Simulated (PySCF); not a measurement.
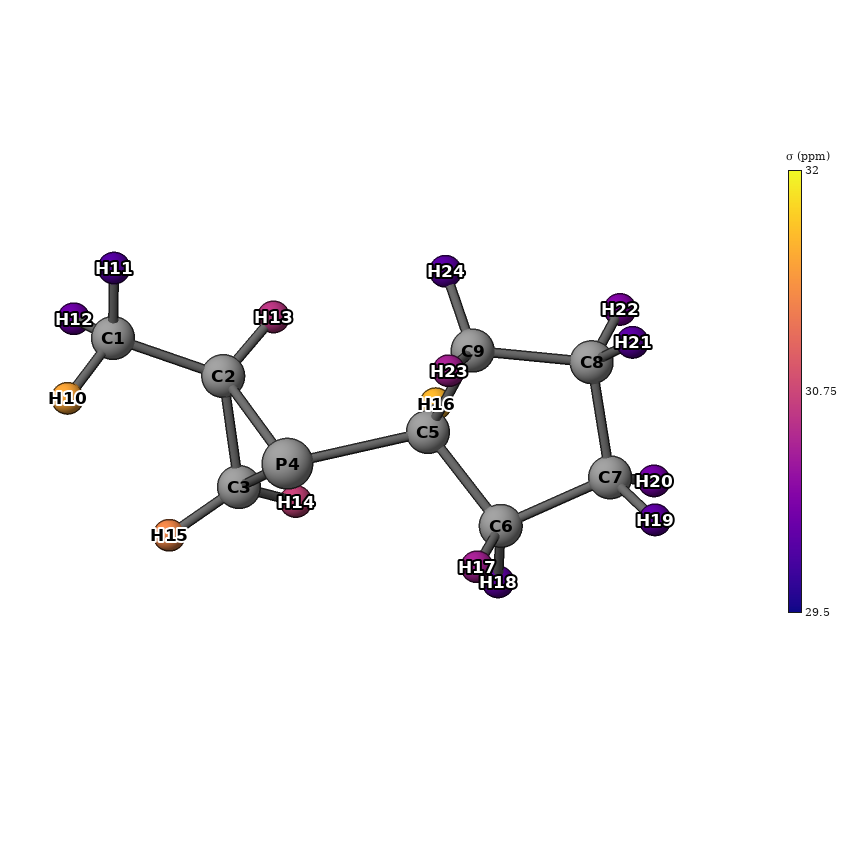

Atoms are coloured by their isotropic NMR shieldings (H only, the others grey). The geometry was computed by an optimisation with GFN2-xTB. No frequency run is at hand to confirm it as a minimum. Properties computed with GIAO PBE0/pcSseg-1 NMR shielding, non-relativistic, gas phase (PySCF 2.14.0).

Give the isotropic NMR shieldings of the H atoms atom by atom.

```
atom  σ (ppm)
 H10    31.49
 H11    29.87
 H12    30.03
 H13    30.62
 H14    30.73
 H15    31.28
 H16    31.61
 H17    30.43
 H18    29.93
 H19    29.95
 H20    30.09
 H21    29.92
 H22    30.17
 H23    30.44
 H24    29.91
```

The geometry is semi-empirical. Around P such bond lengths and angles can be off by a tenth of an ångström or more and by several degrees, and values that hang on the shape move with them.

The PBE0/pcSseg-1 NMR shielding run behind this (24 atoms in its input) needed 2.7 min of wall time on one thread (processor not recorded).
